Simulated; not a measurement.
WH$_{5}$O$_{3}$ClF: several calculations on one system

## 1. Relaxation

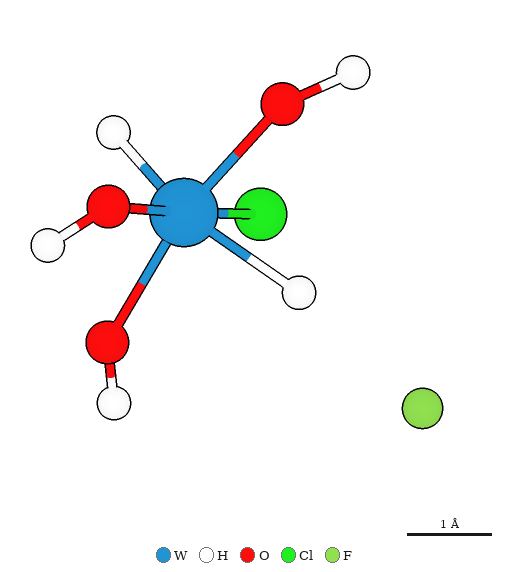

Starting structure of WH5O3ClF (multiplicity 2). Style: ball-and-stick. Shown at a tilt.

The run was meant to prepare an end point of a later path (reaction) calculation, from a guessed geometry; whether the relaxed structure still is that end point isn't judged here.

Computed with an electronic-structure code, UHF/def2-SVP.

The input:
```yaml
crystal:
  periodic: [false, false, false]
  atoms:
    - { symbol: W, position_ang: [0.006004, 0.154845, -0.093578] }
    - { symbol: H, position_ang: [0.066949, -0.442466, 1.495756] }
    - { symbol: O, position_ang: [1.834282, 0.03438, -0.025837] }
    - { symbol: H, position_ang: [2.566346, -0.480061, 0.283191] }
    - { symbol: O, position_ang: [0.055724, 1.997732, -0.428549] }
    - { symbol: H, position_ang: [-0.596335, 2.673599, -0.545119] }
    - { symbol: O, position_ang: [-1.821216, 0.290121, 0.221453] }
    - { symbol: H, position_ang: [-2.503841, -0.21404, 0.639707] }
    - { symbol: Cl, position_ang: [-0.233605, -2.360992, 0.062585] }
    - { symbol: H, position_ang: [-0.14467, -0.59975, -1.569818] }
    - { symbol: F, position_ang: [0.136063, -0.30447, 3.61421] }
magnetization:
  spin_polarized: true
  initial_magnetization: 1
basis:
  gaussian: { orbitals: def2-SVP }
hamiltonian:
  xc: hf
relax:
  f_tol: 0.03
  max_steps: 50
output:
  orbitals: {}
```

Command:
```bash
dft run input.yaml --threads 4 --pin off --max-ram 5120MiB --backend cpu --events-out ev --progress --plain --runs-dir out
```

**What does the optimiser find from here?**

F11 moves most after the best rigid fit: 0.69 Å. Largest moves by element: F 0.69 Å, H 0.37 Å, Cl 0.16 Å, O 0.15 Å, W 0.03 Å. Among the contacts that change: W1–H2 1.699 → 1.652 Å, W1–Cl9 2.532 → 2.544 Å, W1–O7 1.859 → 1.869 Å, W1–O5 1.874 → 1.883 Å. Among the angles between lasting bonds that change: W1–O3–H4 145.0° → 159.3°, O3–W1–O7 168.1° → 175.3°, W1–O7–H8 138.2° → 131.8°. After 13 geometry steps the energy has fallen by 8.72 kJ/mol. The largest force component goes from 0.8 to 0.026 eV/Å. Cost: 90 s on 4 threads of Intel(R) Xeon(R) 6975P-C (Granite Rapids), on a shared host, peak memory 0.56 GiB.

Final geometry:

```xyz
11

W     0.0188    0.1360   -0.1161
H     0.0762   -0.4443    1.4294
O     1.8389   -0.0318   -0.1612
H     2.6930   -0.4172   -0.0477
O     0.0845    2.0060   -0.3230
H    -0.6289    2.6281   -0.3127
O    -1.8297    0.3248    0.0823
H    -2.5106   -0.3014    0.2843
Cl   -0.3879   -2.3657    0.1026
H    -0.1213   -0.6629   -1.5633
F     0.1326   -0.1228    4.2795
```

The end point in the same view:

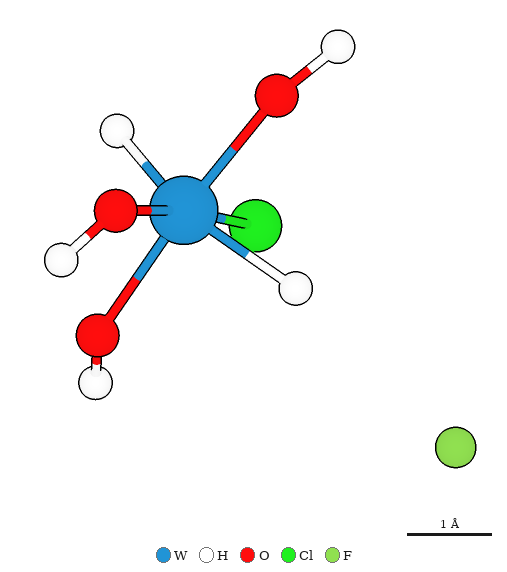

Limits of the set-up: Hartree-Fock leaves out electron correlation.

## 2. Relaxation

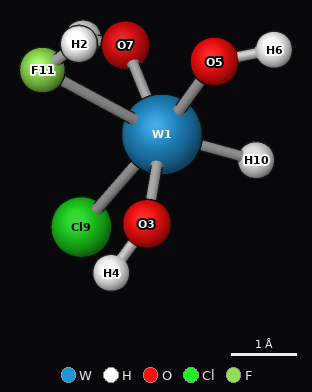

Starting structure of WH₅O₃ClF (multiplicity 2). The picture is a ball-and-stick view, seen from a free direction.

The run was meant to prepare an end point of a later path (reaction) calculation, from a guessed geometry; whether the relaxed structure still is that end point isn't judged here.

Computed with an electronic-structure code, UHF/def2-SVP.

Input
```yaml
crystal:
  periodic: [false, false, false]
  atoms:
    - { symbol: W, position_ang: [-0.119237, -0.065588, -0.146524] }
    - { symbol: H, position_ang: [0.275585, 1.152704, 2.474835] }
    - { symbol: O, position_ang: [1.70443, -0.331516, 0.088508] }
    - { symbol: H, position_ang: [2.183345, -1.140132, 0.204514] }
    - { symbol: O, position_ang: [0.002827, 1.803353, 0.281136] }
    - { symbol: H, position_ang: [-0.016864, 2.518746, -0.338098] }
    - { symbol: O, position_ang: [-1.904752, -0.221827, 0.306356] }
    - { symbol: H, position_ang: [-2.478185, -0.934182, 0.548493] }
    - { symbol: Cl, position_ang: [-0.186788, -2.490042, -0.446211] }
    - { symbol: H, position_ang: [-0.214728, 0.217196, -1.792717] }
    - { symbol: F, position_ang: [0.120066, 0.240189, 2.47371] }
magnetization:
  spin_polarized: true
  initial_magnetization: 1
basis:
  gaussian: { orbitals: def2-SVP }
hamiltonian:
  xc: hf
relax:
  f_tol: 0.03
  max_steps: 50
```

Command:
```bash
dft run input.yaml --threads 4 --pin off --max-ram 5120MiB --backend cpu --events-out ev --progress --plain --runs-dir out
```

**What does the optimiser find from here?**

H2 moves most after the best rigid fit: 0.31 Å. Largest moves by element: H 0.31 Å, F 0.14 Å, O 0.11 Å, Cl 0.10 Å, W 0.05 Å. Among the contacts that change: W1–F11 2.649 → 2.683 Å, W1–O5 1.921 → 1.934 Å, W1–O3 1.858 → 1.849 Å, H2–F11 0.926 → 0.917 Å. Among the angles between lasting bonds that change: W1–F11–H2 97.5° → 81.3°, Cl9–W1–F11 103.8° → 110.1°, O5–W1–F11 70.2° → 64.5°. After 7 accepted moves (10 points after the start) the energy has fallen by 0.042 eV. The largest force component goes from 0.93 to 0.027 eV/Å. The line search rejected the trial steps at points 1, 6, 7 of the run, counted from 0. The run took 24 s on 4 threads of Intel(R) Xeon(R) 6975P-C (Granite Rapids), with other jobs on the host, peak memory 0.46 GiB.

Final geometry:

```xyz
11

W    -0.1015   -0.1048   -0.1237
H     0.1432    1.2394    2.2060
O     1.7142   -0.3973    0.0648
H     2.2462   -1.1705    0.1870
O     0.0200    1.7595    0.3780
H     0.0110    2.5150   -0.1898
O    -1.8825   -0.2437    0.3472
H    -2.4611   -0.9602    0.5660
Cl   -0.2336   -2.5022   -0.5319
H    -0.2163    0.2405   -1.7562
F     0.1260    0.3732    2.5067
```

After the run, drawn alike:

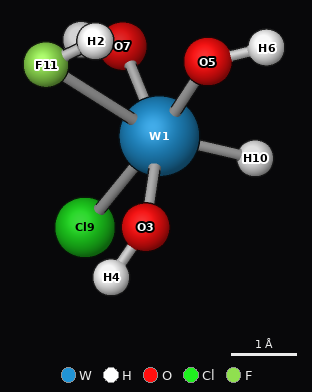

Limits of the set-up: Hartree-Fock leaves out electron correlation.

## 3. Path

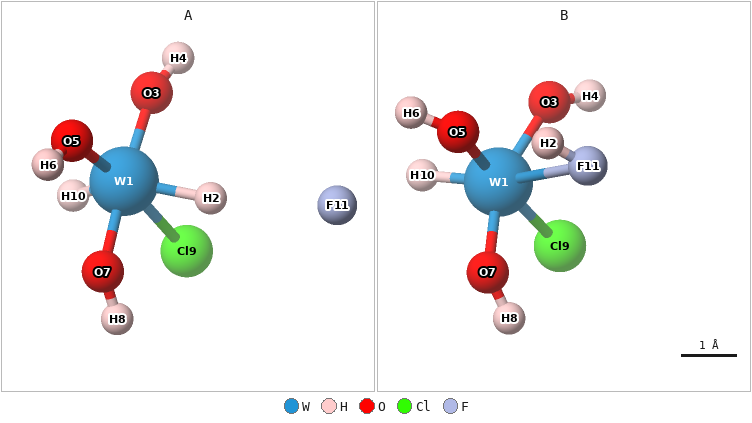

The two relaxed end points of a path for WH5O3ClF (multiplicity 2), made up at the start of WH₅O₃Cl and F. The picture is a ball-and-stick view, seen at a tilt.

Method: UHF/def2-SVP.

Settings: 5 movable images; climbing image; force threshold 0.05 eV/Å; iteration limit 60.

Start:
```xyz
11

W     0.0184    0.1360   -0.1162
H     0.0772   -0.4445    1.4292
O     1.8384   -0.0321   -0.1632
H     2.6926   -0.4177   -0.0506
O     0.0842    2.0061   -0.3228
H    -0.6290    2.6283   -0.3117
O    -1.8299    0.3253    0.0842
H    -2.5108   -0.3009    0.2867
Cl   -0.3886   -2.3656    0.1025
H    -0.1234   -0.6626   -1.5634
F     0.1366   -0.1234    4.2792
```

End:
```xyz
11

W    -0.0940   -0.1063   -0.1238
H     0.0973    1.2461    2.2062
O     1.7297   -0.3374    0.0711
H     2.2871   -1.0923    0.1954
O    -0.0371    1.7612    0.3774
H    -0.0696    2.5158   -0.1907
O    -1.8710   -0.3050    0.3411
H    -2.4259   -1.0405    0.5583
Cl   -0.1440   -2.5070   -0.5313
H    -0.2148    0.2344   -1.7568
F     0.1081    0.3799    2.5071
```

### What barrier does the band find between them, and by what path?

The energy climbs by 16.7 kJ/mol to image 2 and then falls by 425.9 kJ/mol, so the end point sits at −409.1 kJ/mol. A hydrogen atom shifts from one atom to another. Breaking: W1–H2 (1.65 → 1.71 at the top → 2.70 Å). Forming: H2–F11 (2.87 → 1.67 at the top → 0.92 Å). The band converged in 33 iterations, with a climbing image at the top. At the top, the vibrational analysis gives one imaginary mode (624i cm⁻¹), as a transition state must have.

Energies of the converged images:

| image | path (Å) | E (kJ/mol) |
| --- | --- | --- |
| 0 | 0.00 | 0.0 |
| 1 | 1.77 | -2.0 |
| 2 | 3.53 | 16.7 |
| 3 | 4.95 | -394.3 |
| 4 | 6.38 | -393.7 |
| 5 | 7.81 | -398.1 |
| 6 | 9.23 | -409.1 |

The geometry at the top of the path:

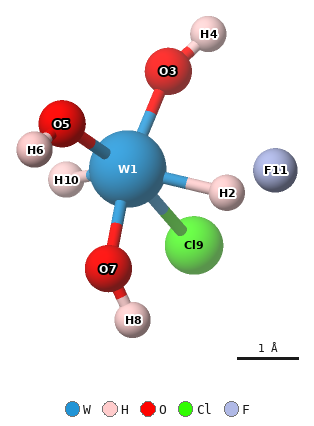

Limits of the set-up: the start holds two separate molecules, 2.9 Å apart at their closest, whose relative position is a soft coordinate and is computed without a dispersion correction; Hartree-Fock leaves out electron correlation.

The run took 6.5 min on 4 threads of Intel(R) Xeon(R) 6975P-C (Granite Rapids), with other jobs on the host, peak memory 0.54 GiB.
